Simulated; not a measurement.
## Ionisation potential and electron affinity of BiTeBr (2H monolayer (Janus))

Wanted: ionisation potential and electron affinity of BiTeBr (2H monolayer (Janus)) from density functionals and G0W0.

Calculated with an electronic-structure code; density functionals and G0W0, plane waves, PAW, Coulomb interaction cut off across the vacuum.

## (1) The starting structure

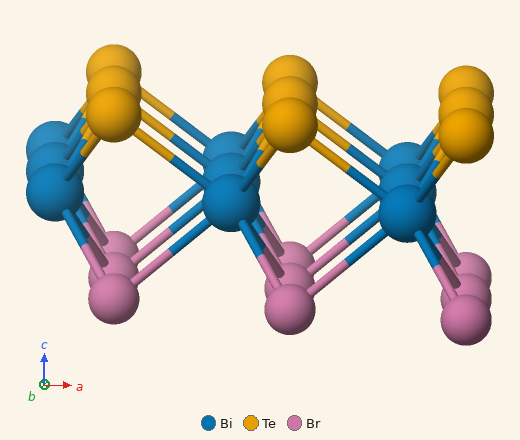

Start, viewed nearly edge on; bismuth blue, tellurium orange, bromine pink. 3×3×1 cells are drawn.

The cell holds 3 atoms: 1 Bi, 1 Te and 1 Br. Cell: a = 4.228 Å, b = 4.228 Å, c = 30.900 Å, α = 90.0°, β = 90.0°, γ = 120.0°. Vacuum lies along c.

The structure was relaxed with PBE. The runs that relaxed it are not among those shown. Spin-orbit coupling is left out unless a step names it. The default PAW set here is soft_2. Its files were made with PBE. The Coulomb interaction is cut off across the vacuum.

## (2) PBE, 6×6×1 mesh

Levels along a band path, at the cheap level, show where the edges lie and whether the meshes to come will hold them.

This step: DFT, PBE, plane waves, PAW.

File input.yaml:

```yaml
crystal:
  lattice:
    - [4.2283714997, 0.0, 0.0]
    - [-2.1141857498, 3.6618771354, 0.0]
    - [0.0, 0.0, 30.9]
  atoms:
    - { symbol: Bi, position: [0.3333333333, 0.6666666667, 0.5025204869] }
    - { symbol: Te, position: [0.6666666667, 0.3333333333, 0.5623106309] }
    - { symbol: Br, position: [0.6666666667, 0.3333333333, 0.4376893691] }
  periodic: [true, true, false]
kpoints:
  mp_grid: { grid: [6, 6, 1] }
  band_path:
    path:
      - [0, 0, 0]
      - [0.5, 0, 0]
      - [0.3333333333333, 0.3333333333333, 0]
      - [0, 0, 0]
    npoints: 10
hamiltonian:
  xc: pbe
scf:
  occupations: { method: fermi_dirac, width: 0.02 }
  n_extra_bands: 5
output:
  eigenvalues: true
  forces: true
  stress: true
  write_density: true
  write_potential: true
  elf: true
  volumetric_format: npy
```

The run is started by

```console
$ dft run input.yaml --threads 8 --pin off --max-ram 13824MiB --backend cpu --events-out ev --progress --plain --runs-dir out
```

Numbers of over 12 decimals in the logs are rounded to 6 here.

What it wrote:

```text
scf.n_extra_bands = 5 over 19 filled bands (N_el = 38.0): the run solves 24 bands
Engine: dft, aarch64-unknown-linux-gnu
Pseudopotentials: kind: paw
Pseudopotential: Bi, paw, valence charge 15, recommended cutoff 420 eV (normal), Bi.paw
Pseudopotential: Te, paw, valence charge 16, recommended cutoff 420 eV (normal), Te.paw
Pseudopotential: Br, paw, valence charge 7, recommended cutoff 420 eV (normal), Br.paw
Functional definition: PBE
  parameter kappa = 0.804
  parameter beta = 0.066725
  exchange = pbe_x(kappa = kappa, mu = beta*pi^2/3)
  correlation = pbe_c(beta = beta)
Crystal: 3 atoms, lattice volume = 478.449 Å³
Basis set: ecut = 420 eV, 9301 PW (Γ), exchange–correlation on 60×60×432 points (8 copies of the dense FFT grid, shifted against one another)
Bands: 24, of which v1, the nominal top of the filled ones, is band 19 counted from 1 (18 counted from 0)
Symmetry: 6 space group operations
Space group: P3m1 (ITA 156), of the structure as read, at distance tolerance 7.8e-5 Å
k-points: 7 of 36 (time reversal used)
Non-local potential: Bi, projectors of the file, l = 0: 2, l = 1: 2, l = 2: 2, l = 3: 2
Non-local potential: Te, projectors of the file, l = 0: 2, l = 1: 2, l = 2: 2, l = 3: 2
Non-local potential: Br, projectors of the file, l = 0: 2, l = 1: 2, l = 2: 2
PAW form: soft (Blöchl's): semilocal exchange-correlation on the pseudo side does not see the compensation charge
PAW one-centre angular grid: Bi, 590 points (default); XC on 64 Gauss nodes
PAW one-centre angular grid: Te, 590 points (default); XC on 64 Gauss nodes
PAW one-centre angular grid: Br, 110 points (default); XC on 64 Gauss nodes
Initial density: superposition of atomic densities (neutral atoms: chi_scale 0, normalization atom), corrected by the library's trained network
Initial wavefunctions: pseudopotential atomic-orbital guess
Functional: x = pbe(κ = 0.804, μ = 0.219515), c = pbe(β = 0.066725)
SCF iter   1: F=—  HF=-22160.835605 eV  |F-HF|=—  |Δ(HF+E_count)|=         —  Δρ=1.27e-3  dr2=1.03e-1  ethr=1.77e-3  ⟨swp⟩=17.1  Hψ=1415  notcnv=0
preconditioner: auto → Resta (q_TF=auto, 1.789 Å⁻¹)  ε∞=1.6  [insulator: Δε(μ)=1.874 eV  Ē_g=9.007 eV  σ=0.020 eV  W_gap=1.00  n_scr=46 (ndim 8)  ℏωp=7.2 eV  f_vac=0.751  D(μ)=0.00/eV (n_scr^D=0)  ε∞_Penn≈1.6  vacuum switching on, ρ_ref=5.9e-3 e/Å³]
SCF iter   2: F=—  HF=-22160.899552 eV  |F-HF|=—  |Δ(HF+E_count)|=   6.39e-2  Δρ=3.56e-3  dr2=8.81e-1  ethr=2.72e-4  ⟨swp⟩=5.3  Hψ=441  notcnv=0  defer=7  recentre
SCF iter   3: F=—  HF=-22160.829213 eV  |F-HF|=—  |Δ(HF+E_count)|=   7.03e-2  Δρ=5.50e-4  dr2=4.85e-3  ethr=2.72e-4  ⟨swp⟩=4.3  Hψ=254  notcnv=0  defer=7
SCF iter   4: F=—  HF=-22160.831160 eV  |F-HF|=—  |Δ(HF+E_count)|=   1.95e-3  Δρ=3.09e-4  dr2=1.77e-3  ethr=1.28e-5  ⟨swp⟩=5.6  Hψ=479  notcnv=0  defer=7
SCF iter   5: F=—  HF=-22160.831157 eV  |F-HF|=—  |Δ(HF+E_count)|=   2.96e-6  Δρ=1.41e-4  dr2=1.17e-4  ethr=4.66e-6  ⟨swp⟩=3.0  Hψ=224  notcnv=0  defer=7
SCF iter   6: F=—  HF=-22160.831232 eV  |F-HF|=—  |Δ(HF+E_count)|=   7.48e-5  Δρ=2.61e-5  dr2=7.60e-6  ethr=3.09e-7  ⟨swp⟩=3.0  Hψ=389  notcnv=0  defer=7
SCF iter   7: F=—  HF=-22160.831161 eV  |F-HF|=—  |Δ(HF+E_count)|=   7.12e-5  Δρ=1.05e-5  dr2=1.26e-6  ethr=2.00e-8  ⟨swp⟩=3.0  Hψ=342  notcnv=0  defer=7
SCF iter   8: F=-22160.831161 eV  HF=-22160.831161 eV  |F-HF|=5.57e-9  |Δ(HF+E_count)|=   7.25e-9  Δρ=2.81e-6  dr2=8.14e-8  ethr=2.63e-10  ⟨swp⟩=25.4  Hψ=2074  notcnv=0
SCF 1 converged in 8 iterations: F = -22160.831161 eV  dr2 = 8.14e-8
[...]
NSCF: frozen V_eff on 31 k-points
WARN: The output density's exchange-correlation potential varies sharply where the density is thin. Do not read a vacuum level from v_tot or v_xc, or from such a field of the output density. On a cell that repeats whose density bears no net charge and no dipole along the vacuum's axis use v_es (v_loc + v_h of the components); under efield.dipole_correction with no amplitude use v_es + v_field, which holds any externa [...]
SCF converged after 8 iterations
Free energy (F): -22160.831161 eV
Harris-Foulkes:  -22160.831161 eV  (|F-HF|=5.57e-9)
Internal energy: -22160.831161 eV  (E = F + TS)
E sigma→0 (E₀):  -22160.831161 eV
Fermi energy:    -5.318523 eV
--- Per-component energies (eV) ---
  E_band       = -905.969867
  E_kinetic    = 613.022423
  E_local      = -53806.905822  (includes V_loc(G=0)·N_el)
  E_nonlocal   = 321.407926
  E_hartree    = 26497.194890
  E_xc         = -539.231927
  E_vxc        = -350.509621  (∫ρ·V_xc dr)
  E_paw        = -17571.658430  (= ΣΔE_a)
  E_vpaw       = -677.390937  (= ΣTr[D̂ρ^β])
  E_aug_tail   = -0.000631  (compensation charges beyond the density's cutoff)
  E_ewald      = 22325.340409
  E_smearing   = -0.000000  (= −TS)
  E_closure    = 0.000000  (closes the sum)
  Σ components = -22160.831161   (vs F -22160.831161, Δ=0.00e0)
--- Forces (eV/Å), atoms counted from 1 ---
  atom   1  Bi     0.00000000     0.00000000    -0.00613208
  atom   2  Te    -0.00000000    -0.00000000     0.00436199
  atom   3  Br    -0.00000000    -0.00000000     0.00173313
  max |Σ_I F_I| component: 3.70e-5 eV/Å
--- 2D stress c σ (N/m, compression-positive) ---
        0.007510      -0.000000       0.000000
       -0.000000       0.007510       0.000000
        0.000000       0.000000       0.000000
  P = ½ c Tr σ = 0.0075 N/m
--- Band table (eV; the first three rows and the last of 7) ---
  k-point 0: bands = [... 15 lower, -7.3929, -6.9202, -6.2479, -6.2479, -4.0036, -3.7694, -3.7694, -1.1000, ... 1 higher]
  k-point 1: bands = [... 15 lower, -7.6350, -7.0849, -6.5112, -6.4435, -4.1673, -3.4178, -3.1017, -0.8055, ... 1 higher]
  k-point 2: bands = [... 15 lower, -8.0804, -7.2167, -6.8371, -6.8095, -4.2413, -3.0929, -3.0381, -0.3314, ... 1 higher]
  k-point 6: bands = [... 15 lower, -9.0841, -7.9281, -6.8786, -6.7133, -4.3891, -2.4791, -2.4637, 1.0645, ... 1 higher]
```

Run time: 3.3 s. Hardware: 8 threads of Arm Neoverse V2, shared host; peak memory 0.99 GiB.

The column dr2 measures how far the density is from self-consistency, as an energy; F and HF (Harris–Foulkes) agree once it is small.

Numbers from this step:

| Quantity | Value |
| --- | --- |
| filled bands | 19 |
| gap | 1.859 eV |
| valence top at | Γ |
| conduction bottom at | K |
| least direct gap | 2.244 eV |
| cell height | 30.90 Å |
| thickness between outer atoms | 3.851 Å |
| ionisation potential (top face) | 5.646 eV |
| electron affinity (top face) | 3.787 eV |

The gap is indirect, with the least direct gap 0.39 eV higher.

Planar mean of the electrostatic potential energy against height above the sheet's middle:

```tsv
height above the sheet's middle (Å)	planar mean of the electrostatic potential energy (eV)
-8	0.602
-6	0.602
-4	0.550
-2	-11.0
0	-17.4
2	-4.15
4	-0.749
6	-0.602
8	-0.602
```

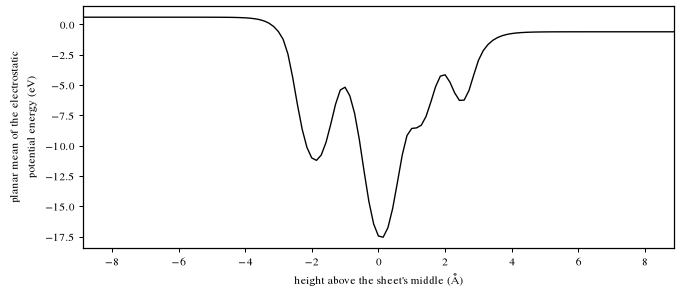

Planar mean of the electrostatic potential energy against height above the sheet's middle.

## (3) HSE06, 3×3×1 mesh

HSE06 mixes in a quarter of exact exchange at short range. Exchange couples all pairs of k points, which makes a full band path dear, so levels are read on the mesh and at chosen points.

This step: DFT, HSE06, plane waves, PAW.

File input.yaml:

```yaml
crystal:
  lattice:
    - [4.2283714997, 0.0, 0.0]
    - [-2.1141857498, 3.6618771354, 0.0]
    - [0.0, 0.0, 30.9]
  atoms:
    - { symbol: Bi, position: [0.3333333333, 0.6666666667, 0.5025204869] }
    - { symbol: Te, position: [0.6666666667, 0.3333333333, 0.5623106309] }
    - { symbol: Br, position: [0.6666666667, 0.3333333333, 0.4376893691] }
  periodic: [true, true, false]
kpoints:
  mp_grid: { grid: [3, 3, 1] }
  band_path:
    path: [[0.0, 0.0, 0.0], [0.5, 0.0, 0.0], [0.3333333333, 0.3333333333, 0.0]]
    npoints: 1
hamiltonian:
  xc: hse06
scf:
  occupations: { method: fixed }
  n_extra_bands: 5
  convergence: { dr2_threshold: 1.0e-10 }
output:
  eigenvalues: true
```

What it wrote:

```text
[...]
davidson cushion auto → on  (no smearing: the cushion is to keep the highest requested band from converging to the state above it; pin scf.eigensolver.cushion to override)
Crystal: 3 atoms, lattice volume = 478.449 Å³
Basis set: ecut = 420 eV, 9301 PW (Γ)
Bands: 24, of which v1, the nominal top of the filled ones, is band 19 counted from 1 (18 counted from 0)
Symmetry: 6 space group operations
[...]
k-points: 3 of 9 (time reversal used)
[...]
SCF iter   1: F=—  HF=-22160.771368 eV  |F-HF|=—  |Δ(HF+E_count)|=         —  Δρ=2.13e-3  dr2=2.37e-1  ethr=1.77e-3  ⟨swp⟩=19.0  Hψ=384  notcnv=0
[...]
SCF iter   5: F=-22160.753763 eV  HF=-22160.753445 eV  |F-HF|=3.18e-4  |Δ(HF+E_count)|=   1.04e-3  Δρ=1.92e-4  dr2=2.54e-4  ethr=2.80e-6  ⟨swp⟩=4.7  Hψ=201  notcnv=0  defer=6
SCF 1 stopped early in 5 iterations: F = -22160.753763 eV  dr2 = 2.54e-4
[...]
SCF 3 converged in 9 iterations: F = -22170.686802 eV  dr2 = 5.56e-12
hybrid outer 2: dexx = +4.704e-7 eV, tail = 1.06e-8 eV, Δε = 3.58e-3 eV (about 7.82e-5 eV left of the loop's levels)
NSCF: frozen V_eff on 3 k-points
hybrid SCF converged: 2 outer / 16 inner (+5 warm-up), last move |dexx| = 4.70e-7 eV, tail = 1.06e-8 eV
Stability not checked: this state was not tested for a lower state beside it, because the functional holds exact exchange (a hybrid, or Hartree-Fock), whose exchange loop this test does not read (fock_operator; see scf.lower_state_search)
Free energy (F): -22170.686802 eV
Frozen-core exchange: fock
[...]
Internal energy: -22170.686802 eV  (E = F + TS)
E sigma→0 (E₀):  -22170.686802 eV
Fermi energy:    -6.770159 eV
[...]
--- Band table (eV) ---
  k-point 0: bands = [... 15 lower, -8.1874, -7.4017, -6.7702, -6.7702, -3.8119, -3.6535, -3.6535, -1.0195, ... 1 higher]
  k-point 1: bands = [... 15 lower, -8.8727, -7.8913, -7.4682, -7.3579, -4.1580, -2.9089, -2.8347, -0.1661, ... 1 higher]
  k-point 2: bands = [... 15 lower, -9.9366, -8.6977, -7.4459, -7.3542, -4.3167, -2.2464, -2.1847, 1.3591, ... 1 higher]
  the weakly bound empty levels are not read free of the cell's end (exact_exchange)
```

It took 20 s on 8 threads; peak memory 1.4 GiB.

This step gave:

```yaml
gap: 2.453 eV
valence_top_at: Γ
conduction_bottom_at: K
least_direct_gap: 2.958 eV
cell_height: 30.90 Å
thickness_between_outer_atoms: 3.851 Å
ionisation_potential_top_face: 6.137 eV
electron_affinity_top_face: 3.684 eV
exact_exchange_fraction: 0.25
```

The gap stands +0.59 eV against PBE.

## (4) PBE0, 3×3×1 mesh

PBE0 keeps its quarter of exact exchange at all distances, which suits crystals with ε∞ near 4 best.

This step: DFT, PBE0, plane waves, PAW.

input.yaml: that of step 3 with these lines changed.

```diff
@@ -16,3 +16,3 @@
 hamiltonian:
-  xc: hse06
+  xc: pbe0
 scf:
@@ -20,4 +20,7 @@
   n_extra_bands: 5
-  convergence: { dr2_threshold: 1.0e-10 }
 output:
   eigenvalues: true
+  write_density: true
+  write_potential: true
+  elf: true
+  volumetric_format: npy
```

What it wrote:

```text
[...]
Crystal: 3 atoms, lattice volume = 478.449 Å³
Basis set: ecut = 420 eV, 9301 PW (Γ)
Bands: 24, of which v1, the nominal top of the filled ones, is band 19 counted from 1 (18 counted from 0)
Symmetry: 6 space group operations
[...]
k-points: 3 of 9 (time reversal used)
[...]
SCF iter   1: F=—  HF=-22160.771033 eV  |F-HF|=—  |Δ(HF+E_count)|=         —  Δρ=2.11e-3  dr2=2.35e-1  ethr=1.77e-3  ⟨swp⟩=19.0  Hψ=384  notcnv=0
[...]
Internal energy: -22166.633283 eV  (E = F + TS)
E sigma→0 (E₀):  -22166.633283 eV
Fermi energy:    -7.130806 eV
[...]
--- Band table (eV) ---
  k-point 0: bands = [... 15 lower, -8.5662, -7.7532, -7.1308, -7.1308, -3.4851, -3.3268, -3.3268, -0.8122, ... 1 higher]
  k-point 1: bands = [... 15 lower, -9.2646, -8.2612, -7.8352, -7.7163, -3.8370, -2.5671, -2.4953, 0.1159, ... 1 higher]
  k-point 2: bands = [... 15 lower, -10.3402, -9.0767, -7.7987, -7.7210, -3.9911, -1.9005, -1.8354, 1.7020, ... 1 higher]
  the weakly bound empty levels are not read free of the cell's end (exact_exchange)
[key lines of the parts left out:]
Free energy (F): -22166.633283 eV
```

The job ended after 19 s (8 threads; peak memory 1.3 GiB; 2 min of CPU time).

Numbers from this step:

| Quantity | Value |
| --- | --- |
| gap | 3.140 eV |
| valence top at | Γ |
| conduction bottom at | K |
| least direct gap | 3.646 eV |
| ionisation potential (top face) | 6.491 eV |
| electron affinity (top face) | 3.351 eV |

The gap stands +1.28 eV against PBE.

## (5) G0W0@PBE, 123 bands, 6×6×1 mesh

Now the one-shot GW correction: screening in the RPA, then the self-energy of the levels asked for.

This step: G0W0 on PBE, plane waves, PAW.

File input.yaml:

```yaml
crystal:
  lattice:
    - [4.2283714997, 0.0, 0.0]
    - [-2.1141857498, 3.6618771354, 0.0]
    - [0.0, 0.0, 30.9]
  atoms:
    - { symbol: Bi, position: [0.3333333333, 0.6666666667, 0.5025204869] }
    - { symbol: Te, position: [0.6666666667, 0.3333333333, 0.5623106309] }
    - { symbol: Br, position: [0.6666666667, 0.3333333333, 0.4376893691] }
  periodic: [true, true, false]
kpoints:
  mp_grid: { grid: [6, 6, 1] }
hamiltonian:
  xc: pbe
scf:
  occupations: { method: fixed }
gw:
  n_empty_bands: 104
  ecut_chi: 21.0
  qp_bands: [v2, c2]
  qp_kpoints: band_edges
  screening: { model: contour_deformation }
```

What it wrote:

```text
[...]
Crystal: 3 atoms, lattice volume = 478.449 Å³
Basis set: ecut = 420 eV, 9301 PW (Γ)
Bands: 23, of which v1, the nominal top of the filled ones, is band 19 counted from 1 (18 counted from 0)
Symmetry: 6 space group operations
[...]
k-points: 7 of 36 (time reversal used)
[...]
1    21     -3.4180   -10.1637    -2.6869   -13.8483  0.7363    -2.3730    -2.4202  root
[...]
6    18     -6.8787   -16.8791     2.1824   -14.5526  0.7119    -7.0237    -7.0229  root
     6    19     -6.7134   -17.3522     2.5278   -14.6422  0.7063    -6.8969    -6.8956  root
     6    20     -4.3892    -9.0938    -2.3539   -12.2113  0.7473    -3.6068    -3.6257  root
     6    21     -2.4793    -9.9892    -2.9418   -13.9203  0.7198    -1.4323    -1.4899  root
[key lines of the parts left out:]
SCF converged after 9 iterations
Free energy (F): -22160.831266 eV
Fermi energy:    -6.248097 eV
```

It took 16 s on 8 threads; peak memory 2.1 GiB.

Numbers from this step:

| Property | Result |
| --- | --- |
| bands summed | 123 |
| plane waves in the screening matrix | 113 |
| G0W0 gap on the mesh | 2.597 eV |
| k of the valence top | 0, 0, 0 |
| k of the conduction bottom | 0.3333, 0.3333, 0 |
| starting gap on the mesh | 1.859 eV |
| least direct G0W0 gap on the computed points | 3.108 eV |

The gap on the mesh goes from 1.86 eV to 2.60 eV, a correction of +0.74 eV. Between the two edge states, bare exchange in place of the xc potential would open the gap by 4.81 eV, and correlation takes back 4.07 eV.

## (6) G0W0@PBE, 314 bands, 6×6×1 mesh

Bands and screening cutoff are moved together, since each hides the error of the other.

input.yaml: that of step 5 with these lines changed.

```diff
@@ -17,4 +17,4 @@
 gw:
-  n_empty_bands: 104
-  ecut_chi: 21.0
+  n_empty_bands: 295
+  ecut_chi: 42.0
   qp_bands: [v2, c2]
```

What it wrote:

```text
[...]
Crystal: 3 atoms, lattice volume = 478.449 Å³
Basis set: ecut = 420 eV, 9301 PW (Γ)
Bands: 23, of which v1, the nominal top of the filled ones, is band 19 counted from 1 (18 counted from 0)
Symmetry: 6 space group operations
[...]
k-points: 7 of 36 (time reversal used)
[...]
1    21     -3.4180   -10.1637    -2.9585   -13.8483  0.7288    -2.6702    -2.6918  root
[...]
6    18     -6.8787   -16.8791     1.9688   -14.5526  0.7053    -7.2415    -7.2364  root
     6    19     -6.7134   -17.3522     2.3107   -14.6422  0.6999    -7.1193    -7.1127  root
     6    20     -4.3892    -9.0938    -2.5621   -12.2113  0.7414    -3.8248    -3.8339  root
     6    21     -2.4793    -9.9892    -3.1970   -13.9203  0.7130    -1.7153    -1.7451  root
[key lines of the parts left out:]
SCF converged after 9 iterations
Free energy (F): -22160.831266 eV
Fermi energy:    -6.248097 eV
```

The job ended after 61 s (8 threads; peak memory 5.8 GiB).

This step gave:

| Quantity | Value |
| --- | --- |
| bands summed | 314 |
| plane waves in the screening matrix | 285 |
| G0W0 gap on the mesh | 2.679 eV |
| k of the valence top | 0, 0, 0 |
| k of the conduction bottom | 0.3333, 0.3333, 0 |
| starting gap on the mesh | 1.859 eV |
| least direct G0W0 gap on the computed points | 3.153 eV |

Against the run with 6×6×1 mesh, 104 empty bands, screening to 21 eV, the gap moves by +0.08 eV.

(Part 1 of 2 ends here.)

[Paths, hosts, dates, memory and timing lines, banners, echoed tables and standing remarks are left out of the program output.]

[Logs are printed without paths, hosts, clocks, repeated set-up lines and the standing remarks that a program may print on its own settings, such as how far it seeks lower states.]

[Runs of the session that timed out or met a known fault of the program may be left out.]

[Cells called generated may have been cut or substituted from an entry of the Crystallography Open Database or the Materials Project.]

[Hosts, paths, dates, database ids (printed as entryN), source tags and the programs' standing remarks are cut or masked in the printed files.]
